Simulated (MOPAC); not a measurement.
Run report: CH8OSSi2, geometry relaxation (part 1 of 3)

- system: CH8OSSi2, SMILES O[SiH2]SC[SiH3]
- method: PM6, closed shell, COSMO solvent water (MOPAC 23.2.5)

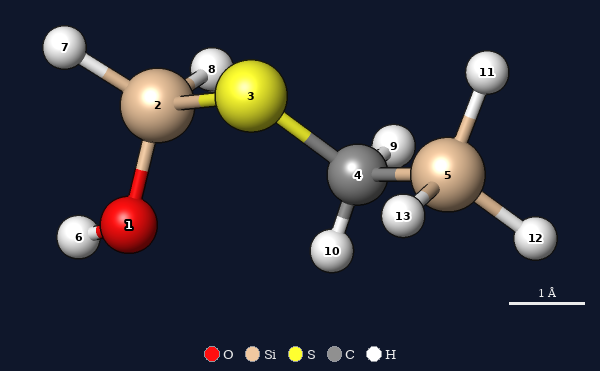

**Figure 1.** The input geometry (ball-and-stick view, seen at a tilt; atoms are numbered from 1 in the order of the input).

Results in brief

| quantity | value |
| --- | --- |
| outcome | converged |
| heat of formation | −105.64 kcal/mol |
| basis functions | 43 |
| largest force | 0.029 eV/Å |
| HOMO | −9.35 eV |
| LUMO | −0.24 eV |
| dipole moment | 4.29 D |
| hardware | 1 thread of Arm Neoverse N1, 54 GiB of memory available, shared host |
| wall time | 0.56 s |
| peak memory | 0.12 GiB |

Notes

MOPAC's energies along a path are heats of formation.

The input (input.mop)
```
CYCLES=200 LBFGS EPS=78.4 GNORM=1 PM6 AUX(PRECISION=6) THREADS=1


O   3.54128 1  1.13634 1  0.92603 1
Si  2.89034 1 -0.02611 1 -0.06085 1
S   3.46539 1  0.41690 1 -2.06627 1
C   5.28124 1  0.41007 1 -2.00900 1
Si  5.95736 1  0.77934 1 -3.69616 1
H   3.23791 1  1.11024 1  1.84461 1
H   1.41686 1 -0.00654 1  0.06918 1
H   3.43766 1 -1.33543 1  0.34078 1
H   5.63241 1 -0.57141 1 -1.67107 1
H   5.62877 1  1.16070 1 -1.29307 1
H   5.54237 1 -0.24646 1 -4.69089 1
H   7.44422 1  0.76746 1 -3.65743 1
H   5.54151 1  2.12312 1 -4.18016 1
```

Launched with:
```bash
obabel -:"O[SiH2]SC[SiH3]" --gen3d -omop -xk "CYCLES=200 LBFGS EPS=78.4 GNORM=1 PM6 AUX(PRECISION=6) THREADS=1" -O input.mop
mopac input.mop
```

Log
```
MOPAC v23.2.5
PM6 CALCULATION RESULTS

 *  PM6        - The PM6 Hamiltonian to be used
 *  EPS=78.4   - USE COSMO IMPLICIT SOLVATION MODEL
 *  LBFGS      - USE THE LBFGS GEOMETRY OPTIMIZER
 *  THREADS=1  - MULTI-THREADING NOT USED
 *  CYCLES=    - DO A MAXIMUM OF 200 STEPS
 *  GNORM      - EXIT WHEN GRADIENT NORM DROPS BELOW 1.000
 *  AUX        - OUTPUT AUXILIARY INFORMATION
CYCLES=200 LBFGS EPS=78.4 GNORM=1 PM6 AUX(PRECISION=6) THREADS=1

   ATOM   CHEMICAL          X               Y               Z
  NUMBER   SYMBOL      (ANGSTROMS)     (ANGSTROMS)     (ANGSTROMS)

     1       O          3.54128000  *   1.13634000  *   0.92603000  *
     2      Si          2.89034000  *  -0.02611000  *  -0.06085000  *
     3       S          3.46539000  *   0.41690000  *  -2.06627000  *
     4       C          5.28124000  *   0.41007000  *  -2.00900000  *
     5      Si          5.95736000  *   0.77934000  *  -3.69616000  *
     6       H          3.23791000  *   1.11024000  *   1.84461000  *
     7       H          1.41686000  *  -0.00654000  *   0.06918000  *
     8       H          3.43766000  *  -1.33543000  *   0.34078000  *
     9       H          5.63241000  *  -0.57141000  *  -1.67107000  *
    10       H          5.62877000  *   1.16070000  *  -1.29307000  *
    11       H          5.54237000  *  -0.24646000  *  -4.69089000  *
    12       H          7.44422000  *   0.76746000  *  -3.65743000  *
    13       H          5.54151000  *   2.12312000  *  -4.18016000  *

          CARTESIAN COORDINATES

    NO.       ATOM           X           Y           Z

     1         O          3.5413      1.1363      0.9260
     2        Si          2.8903     -0.0261     -0.0609
     3         S          3.4654      0.4169     -2.0663
     4         C          5.2812      0.4101     -2.0090
     5        Si          5.9574      0.7793     -3.6962
     6         H          3.2379      1.1102      1.8446
     7         H          1.4169     -0.0065      0.0692
     8         H          3.4377     -1.3354      0.3408
     9         H          5.6324     -0.5714     -1.6711
    10         H          5.6288      1.1607     -1.2931
    11         H          5.5424     -0.2465     -4.6909
    12         H          7.4442      0.7675     -3.6574
    13         H          5.5415      2.1231     -4.1802

           Empirical Formula: C H8 O Si2 S  =    13 atoms

      MOLECULAR POINT GROUP   :   C1

      RHF CALCULATION, NO. OF DOUBLY OCCUPIED LEVELS = 16

          Geometry optimization using L-BFGS
 CYCLE:     1 TIME:   0.027 TIME LEFT:  2.00D  GRAD.:    46.070 HEAT: -93.19595
 CYCLE:     2 TIME:   0.012 TIME LEFT:  2.00D  GRAD.:    45.770 HEAT: -93.21741
 CYCLE:     3 TIME:   0.012 TIME LEFT:  2.00D  GRAD.:    26.264 HEAT: -95.74107
 CYCLE:     4 TIME:   0.012 TIME LEFT:  2.00D  GRAD.:    30.630 HEAT: -96.72757
 CYCLE:     5 TIME:   0.012 TIME LEFT:  2.00D  GRAD.:    58.774 HEAT: -99.76878
 CYCLE:     6 TIME:   0.012 TIME LEFT:  2.00D  GRAD.:    46.440 HEAT: -102.0671
 CYCLE:     7 TIME:   0.016 TIME LEFT:  2.00D  GRAD.:    23.202 HEAT: -103.7731
 CYCLE:     8 TIME:   0.012 TIME LEFT:  2.00D  GRAD.:    14.384 HEAT: -104.3444
 CYCLE:     9 TIME:   0.012 TIME LEFT:  2.00D  GRAD.:    14.289 HEAT: -104.5561
 CYCLE:    10 TIME:   0.012 TIME LEFT:  2.00D  GRAD.:    20.730 HEAT: -104.6246
 CYCLE:    11 TIME:   0.012 TIME LEFT:  2.00D  GRAD.:    12.630 HEAT: -105.0150
 CYCLE:    12 TIME:   0.012 TIME LEFT:  2.00D  GRAD.:     5.151 HEAT: -105.1036
 CYCLE:    13 TIME:   0.012 TIME LEFT:  2.00D  GRAD.:     4.592 HEAT: -105.1436
 CYCLE:    14 TIME:   0.012 TIME LEFT:  2.00D  GRAD.:     7.167 HEAT: -105.2661
 CYCLE:    15 TIME:   0.012 TIME LEFT:  2.00D  GRAD.:     6.376 HEAT: -105.3650
 CYCLE:    16 TIME:   0.012 TIME LEFT:  2.00D  GRAD.:     6.382 HEAT: -105.3739
 CYCLE:    17 TIME:   0.012 TIME LEFT:  2.00D  GRAD.:     2.218 HEAT: -105.4039
 CYCLE:    18 TIME:   0.012 TIME LEFT:  2.00D  GRAD.:     2.117 HEAT: -105.4111
 CYCLE:    19 TIME:   0.012 TIME LEFT:  2.00D  GRAD.:     3.383 HEAT: -105.4377
 CYCLE:    20 TIME:   0.012 TIME LEFT:  2.00D  GRAD.:     5.081 HEAT: -105.4759
 CYCLE:    21 TIME:   0.012 TIME LEFT:  2.00D  GRAD.:     3.639 HEAT: -105.4933
 CYCLE:    22 TIME:   0.012 TIME LEFT:  2.00D  GRAD.:     2.970 HEAT: -105.5126
 CYCLE:    23 TIME:   0.012 TIME LEFT:  2.00D  GRAD.:     6.779 HEAT: -105.4815
 CYCLE:    24 TIME:   0.012 TIME LEFT:  2.00D  GRAD.:     2.739 HEAT: -105.5069
 CYCLE:    25 TIME:   0.012 TIME LEFT:  2.00D  GRAD.:     2.105 HEAT: -105.5233
 CYCLE:    26 TIME:   0.012 TIME LEFT:  2.00D  GRAD.:     2.449 HEAT: -105.5362
 CYCLE:    27 TIME:   0.012 TIME LEFT:  2.00D  GRAD.:     2.757 HEAT: -105.5458
 CYCLE:    28 TIME:   0.016 TIME LEFT:  2.00D  GRAD.:     5.945 HEAT: -105.5393
 CYCLE:    29 TIME:   0.016 TIME LEFT:  2.00D  GRAD.:     1.559 HEAT: -105.5459
 CYCLE:    30 TIME:   0.012 TIME LEFT:  2.00D  GRAD.:     1.210 HEAT: -105.5414
 CYCLE:    31 TIME:   0.012 TIME LEFT:  2.00D  GRAD.:     1.458 HEAT: -105.5508
 CYCLE:    32 TIME:   0.012 TIME LEFT:  2.00D  GRAD.:     1.800 HEAT: -105.5532
 CYCLE:    33 TIME:   0.012 TIME LEFT:  2.00D  GRAD.:     1.471 HEAT: -105.5918
 CYCLE:    34 TIME:   0.016 TIME LEFT:  2.00D  GRAD.:     1.055 HEAT: -105.5503
 CYCLE:    35 TIME:   0.012 TIME LEFT:  2.00D  GRAD.:     1.343 HEAT: -105.5506
 CYCLE:    36 TIME:   0.012 TIME LEFT:  2.00D  GRAD.:     1.803 HEAT: -105.5772
 CYCLE:    37 TIME:   0.012 TIME LEFT:  2.00D  GRAD.:     1.562 HEAT: -105.6132
 CYCLE:    38 TIME:   0.012 TIME LEFT:  2.00D  GRAD.:     1.401 HEAT: -105.6153
 CYCLE:    39 TIME:   0.012 TIME LEFT:  2.00D  GRAD.:     1.340 HEAT: -105.6408
 CYCLE:    40 TIME:   0.012 TIME LEFT:  2.00D  GRAD.:     1.446 HEAT: -105.6183
 CYCLE:    41 TIME:   0.012 TIME LEFT:  2.00D  GRAD.:     1.396 HEAT: -105.6069
 CYCLE:    42 TIME:   0.012 TIME LEFT:  2.00D  GRAD.:     0.851 HEAT: -105.6041

          CURRENT BEST VALUE OF HEAT OF FORMATION =   -105.640832

 CYCLES=200 LBFGS EPS=78.4 GNORM=1 PM6 AUX(PRECISION=6) THREADS=1

  O     3.23015719 +1   0.82888398 +1   1.10293873 +1
 Si     2.85281527 +1  -0.09921739 +1  -0.07069013 +1
  S     3.63462152 +1   0.52732991 +1  -1.96153837 +1
  C     5.44357870 +1   0.43633422 +1  -1.93045596 +1
 Si     5.87105752 +1   0.79358768 +1  -3.71847315 +1
  H     3.47626785 +1   1.39996354 +1   1.78777211 +1
  H     1.41547449 +1  -0.03321018 +1  -0.26317754 +1
  H     3.34348153 +1  -1.42016601 +1   0.27120040 +1
  H     5.80655307 +1  -0.55394338 +1  -1.56974819 +1
  H     5.87933836 +1   1.17205325 +1  -1.21716631 +1
  H     5.32897634 +1  -0.25406040 +1  -4.61502788 +1
  H     7.34849552 +1   0.78672257 +1  -3.83675190 +1
  H     5.38650264 +1   2.13394221 +1  -4.12318182 +1

 -------------------------------------------------------------------------------
 CYCLES=200 LBFGS EPS=78.4 GNORM=1 PM6 AUX(PRECISION=6) THREADS=1

     HERBERTS TEST WAS SATISFIED IN BFGS
     SCF FIELD WAS ACHIEVED

                              PM6 CALCULATION

          FINAL HEAT OF FORMATION =       -105.64083 KCAL/MOL =    -442.00124 KJ/MOL
          VAN DER WAALS AREA      =        164.64 SQUARE ANGSTROMS

          DIELECTRIC ENERGY       =         -0.45796 EV
          COSMO AREA              =        164.64 SQUARE ANGSTROMS
          COSMO VOLUME            =        161.65 CUBIC ANGSTROMS

          GRADIENT NORM           =          1.34048          =       0.37178 PER ATOM
          IONIZATION POTENTIAL    =          9.350440 EV
          HOMO LUMO ENERGIES (EV) =         -9.350 -0.236
          NO. OF FILLED LEVELS    =         16
          MOLECULAR WEIGHT        =        124.3046         POINT GROUP:  C1

          MOLECULAR DIMENSIONS (Angstroms)

            Atom       Atom       Distance
            H    12    H     7     6.97449
            H    11    H     6     5.04257
            H     8    H    13     3.93752

          SCF CALCULATIONS        =         44

          WALL-CLOCK TIME         =      0.539 SECONDS
          COMPUTATION TIME        =      0.530 SECONDS

   ATOM   CHEMICAL          X               Y               Z
  NUMBER   SYMBOL      (ANGSTROMS)     (ANGSTROMS)     (ANGSTROMS)

     1       O          3.23015719  *   0.82888398  *   1.10293873  *
     2      Si          2.85281527  *  -0.09921739  *  -0.07069013  *
     3       S          3.63462152  *   0.52732991  *  -1.96153837  *
     4       C          5.44357870  *   0.43633422  *  -1.93045596  *
     5      Si          5.87105752  *   0.79358768  *  -3.71847315  *
     6       H          3.47626785  *   1.39996354  *   1.78777211  *
     7       H          1.41547449  *  -0.03321018  *  -0.26317754  *
     8       H          3.34348153  *  -1.42016601  *   0.27120040  *
     9       H          5.80655307  *  -0.55394338  *  -1.56974819  *
    10       H          5.87933836  *   1.17205325  *  -1.21716631  *
    11       H          5.32897634  *  -0.25406040  *  -4.61502788  *
    12       H          7.34849552  *   0.78672257  *  -3.83675190  *
    13       H          5.38650264  *   2.13394221  *  -4.12318182  *

                             CARTESIAN COORDINATES

   1    O        3.230157193     0.828883984     1.102938732
   2   Si        2.852815272    -0.099217390    -0.070690128
   3    S        3.634621518     0.527329910    -1.961538365
   4    C        5.443578701     0.436334224    -1.930455957
   5   Si        5.871057518     0.793587677    -3.718473149
   6    H        3.476267846     1.399963538     1.787772112
   7    H        1.415474486    -0.033210179    -0.263177538
   8    H        3.343481534    -1.420166006     0.271200404
   9    H        5.806553072    -0.553943384    -1.569748192
  10    H        5.879338359     1.172053247    -1.217166313
  11    H        5.328976344    -0.254060398    -4.615027882
  12    H        7.348495520     0.786722570    -3.836751905
  13    H        5.386502636     2.133942207    -4.123181818

           Empirical Formula: C H8 O Si2 S  =    13 atoms

      MOLECULAR POINT GROUP   :   C1

                  EIGENVALUES
 -30.58109 -30.43809 -23.10469 -21.03703 -18.26308 -15.62181 -14.76136 -14.59459
 -14.43243 -13.16021 -11.78368 -11.55676 -11.51823 -10.94272  -9.67374  -9.35044
  -0.23642   0.05489   0.21244   0.49708   0.71078   0.88108   1.15857   1.40885
   1.65441   1.71759   1.87957   2.08747   2.36039   2.46296   2.47168   2.69197
   2.75729   3.13493   3.80949   4.28393   4.49406   4.52268   4.87623   4.88548
   5.39030   6.16282   6.42583

              NET ATOMIC CHARGES AND DIPOLE CONTRIBUTIONS

  ATOM NO.   TYPE          CHARGE      No. of ELECS.   s-Pop       p-Pop       d-Pop
    1          O          -0.450977        6.4510     1.54662     4.90435
    2         Si           0.392843        3.6072     1.10852     1.44189     1.05674
    3          S          -0.419962        6.4200     1.90024     4.41037     0.10935
    4          C          -0.607894        4.6079     1.11396     3.49393
    5         Si           0.238829        3.7612     1.20574     1.96469     0.59075
    6          H           0.392288        0.6077     0.60771
    7          H           0.003479        0.9965     0.99652
    8          H           0.009824        0.9902     0.99018
    9          H           0.216464        0.7835     0.78354
   10          H           0.214680        0.7853     0.78532
   11          H          -0.004694        1.0047     1.00469
   12          H           0.019799        0.9802     0.98020
   13          H          -0.004680        1.0047     1.00468
 DIPOLE           X         Y         Z       TOTAL
 POINT-CHG.     1.184    -0.175     3.127     3.348
 HYBRID         0.617     0.727     0.731     1.202
 SUM            1.801     0.553     3.858     4.293

          ATOMIC ORBITAL ELECTRON POPULATIONS

     Atom    s        px        py        pz      x^2-y^2     xz        z^2       yz        xy
    1  O   1.54662   1.73945   1.62155   1.54336
    2 Si   1.10852   0.59085   0.50424   0.34680   0.32387   0.15626   0.27323   0.19382   0.10955
    3  S   1.90024   1.02307   1.84533   1.54198   0.02880   0.02886   0.02553   0.01084   0.01531
    4  C   1.11396   0.95474   1.22363   1.31556
    5 Si   1.20574   0.71966   0.72445   0.52058   0.18882   0.05618   0.14499   0.14748   0.05328
    6  H   0.60771
    7  H   0.99652
    8  H   0.99018
    9  H   0.78354
   10  H   0.78532
   11  H   1.00469
   12  H   0.98020
   13  H   1.00468

 *                    *
 * JOB ENDED NORMALLY *
 *                    *

 TOTAL JOB TIME:             0.55 SECONDS

 == MOPAC DONE ==
```

Trajectory as extended XYZ (Å, eV, eV/Å), 42 frames, from step=0 to step=41
```
13
Properties=species:S:1:pos:R:3:forces:R:3 step=0 energy=-4.04136
O     3.5413    1.1363    0.9260   -0.4111  -0.4529  -0.0572
Si    2.8903   -0.0261   -0.0609   -0.2693  -0.6185  -0.0727
S     3.4654    0.4169   -2.0663    0.0212   0.1386  -0.3136
C     5.2812    0.4101   -2.0090   -0.5493   0.0450  -0.2824
Si    5.9574    0.7793   -3.6962    0.0857   0.1609  -0.7941
H     3.2379    1.1102    1.8446    0.2903   0.5507   0.5950
H     1.4169   -0.0065    0.0692    0.4229   0.0642  -0.1412
H     3.4377   -1.3354    0.3408   -0.1096   0.3447  -0.0692
H     5.6324   -0.5714   -1.6711    0.3147  -0.4761   0.3001
H     5.6288    1.1607   -1.2931    0.3156   0.3142   0.4840
H     5.5424   -0.2465   -4.6909   -0.0064   0.0345   0.1264
H     7.4442    0.7675   -3.6574   -0.0987  -0.0264   0.1282
H     5.5415    2.1231   -4.1802   -0.0060  -0.0790   0.0968
13
Properties=species:S:1:pos:R:3:forces:R:3 step=1 energy=-4.04229
O     3.5412    1.1362    0.9260   -0.4120  -0.4536  -0.0559
Si    2.8903   -0.0263   -0.0609   -0.2666  -0.6137  -0.0733
S     3.4654    0.4169   -2.0663    0.0194   0.1380  -0.3120
C     5.2811    0.4101   -2.0091   -0.5422   0.0449  -0.2803
Si    5.9574    0.7794   -3.6963    0.0843   0.1595  -0.7872
H     3.2380    1.1104    1.8447    0.2908   0.5503   0.5920
H     1.4170   -0.0065    0.0691    0.4204   0.0638  -0.1410
H     3.4376   -1.3354    0.3408   -0.1089   0.3419  -0.0686
H     5.6325   -0.5715   -1.6710    0.3125  -0.4711   0.2980
H     5.6288    1.1608   -1.2930    0.3134   0.3104   0.4799
H     5.5424   -0.2465   -4.6909   -0.0067   0.0335   0.1248
H     7.4442    0.7675   -3.6574   -0.0981  -0.0263   0.1278
H     5.5415    2.1231   -4.1801   -0.0063  -0.0775   0.0958
13
Properties=species:S:1:pos:R:3:forces:R:3 step=2 energy=-4.15173
O     3.5087    1.1017    0.9271   -0.4881  -0.4471   0.3201
Si    2.8812   -0.0520   -0.0682    0.0964   0.1659  -0.1442
S     3.4602    0.4245   -2.0826    0.0427   0.0480  -0.0521
C     5.2690    0.4127   -2.0209    0.2519  -0.0307   0.0901
Si    5.9582    0.7854   -3.7268   -0.0720  -0.0420   0.2270
H     3.2604    1.1476    1.8755    0.3758   0.4351  -0.0179
H     1.4374   -0.0038    0.0599   -0.0545  -0.0284  -0.1347
H     3.4326   -1.3214    0.3383    0.0429  -0.1614   0.0110
H     5.6464   -0.5867   -1.6578   -0.0364   0.2539  -0.0440
H     5.6429    1.1689   -1.2743   -0.0286  -0.2083  -0.1361
H     5.5409   -0.2477   -4.6878   -0.0531  -0.1021  -0.1073
H     7.4394    0.7659   -3.6497   -0.0286  -0.0102   0.0467
H     5.5401    2.1230   -4.1771   -0.0483   0.1274  -0.0585
13
Properties=species:S:1:pos:R:3:forces:R:3 step=3 energy=-4.19450
O     3.4825    1.0760    0.9372   -0.4450  -0.4027   0.3774
Si    2.8796   -0.0583   -0.0750    0.1803   0.3001  -0.0915
S     3.4613    0.4290   -2.0908    0.0342   0.0172   0.0317
C     5.2682    0.4127   -2.0233    0.4022  -0.0080   0.1436
Si    5.9571    0.7870   -3.7342   -0.1169  -0.0841   0.3921
H     3.2799    1.1746    1.8870    0.3696   0.3892  -0.1457
H     1.4440   -0.0035    0.0522   -0.1935  -0.0594  -0.1610
H     3.4319   -1.3202    0.3374    0.0656  -0.2420  -0.0122
H     5.6513   -0.5867   -1.6534   -0.0987   0.3348  -0.1057
H     5.6481    1.1674   -1.2697   -0.0947  -0.2787  -0.2462
H     5.5388   -0.2508   -4.6893   -0.0497  -0.0923  -0.1244
H     7.4364    0.7649   -3.6454   -0.0073  -0.0037   0.0195
H     5.5382    2.1262   -4.1773   -0.0462   0.1295  -0.0777
13
Properties=species:S:1:pos:R:3:forces:R:3 step=4 energy=-4.32638
O     3.3378    0.9344    1.0092   -0.1301   0.0730   1.0287
Si    2.8823   -0.0770   -0.1010    0.2398   0.8632   0.4569
S     3.4724    0.4503   -2.1239    0.0399  -0.0965   0.4022
C     5.2786    0.4180   -2.0307    0.5827  -0.1831   0.2608
Si    5.9436    0.7905   -3.7576   -0.0475  -0.1095   0.7374
H     3.3947    1.3273    1.9334    0.1358  -0.2971  -1.3673
H     1.4567   -0.0081   -0.0012   -0.4019  -0.1585  -0.3112
H     3.4312   -1.3255    0.3241    0.1373  -0.4145  -0.1407
H     5.6721   -0.5815   -1.6361   -0.2729   0.5375  -0.3081
H     5.6697    1.1517   -1.2573   -0.1820  -0.2489  -0.3936
H     5.5280   -0.2642   -4.6976   -0.0471  -0.0376  -0.1437
H     7.4221    0.7609   -3.6250   -0.0228   0.0197  -0.1049
H     5.5281    2.1414   -4.1805   -0.0312   0.0523  -0.1165
13
Properties=species:S:1:pos:R:3:forces:R:3 step=5 energy=-4.42605
O     3.2891    0.8972    1.0782   -0.0648  -0.1611   0.0336
Si    2.8798   -0.0616   -0.0835    0.4393   0.5282   0.2627
S     3.4813    0.4555   -2.1229   -0.1287  -0.1129   0.6369
C     5.2791    0.4073   -2.0310    0.7746   0.3477   0.2851
Si    5.9460    0.7941   -3.7609   -0.3045  -0.2620   0.7695
H     3.4325    1.3573    1.8887    0.1068  -0.0101  -0.4409
H     1.4603   -0.0139   -0.0325   -0.5377  -0.1067  -0.2638
H     3.4338   -1.3326    0.3121    0.0702  -0.1874  -0.1573
H     5.6758   -0.5736   -1.6357   -0.2023   0.2572  -0.2162
H     5.6794    1.1527   -1.2515   -0.2846  -0.4356  -0.6038
H     5.5230   -0.2675   -4.7011   -0.0023   0.0507  -0.0870
H     7.4128    0.7600   -3.6215    0.1541   0.0328  -0.1106
H     5.5243    2.1432   -4.1827   -0.0200   0.0592  -0.1082
13
Properties=species:S:1:pos:R:3:forces:R:3 step=6 energy=-4.50003
O     3.2575    0.8662    1.1125    0.1276   0.0846   0.0362
Si    2.8903   -0.0448   -0.0597   -0.2007  -0.1102  -0.2868
S     3.4841    0.4556   -2.0961    0.0151  -0.0196   0.5489
C     5.2940    0.4196   -2.0247    0.2204  -0.2404   0.1239
Si    5.9371    0.7882   -3.7492   -0.0360  -0.0123   0.3573
H     3.4590    1.3777    1.8541    0.1052   0.1576   0.0100
H     1.4481   -0.0199   -0.0643   -0.1562  -0.0498  -0.1841
H     3.4357   -1.3341    0.2958    0.0841  -0.0897  -0.0805
H     5.6768   -0.5737   -1.6378   -0.1485   0.2859  -0.2022
H     5.6795    1.1440   -1.2635   -0.0058   0.0059  -0.1281
H     5.5206   -0.2643   -4.7024   -0.0264   0.0247  -0.0408
H     7.4132    0.7607   -3.6230    0.0281   0.0179  -0.1052
H     5.5216    2.1431   -4.1860   -0.0070  -0.0545  -0.0488
```
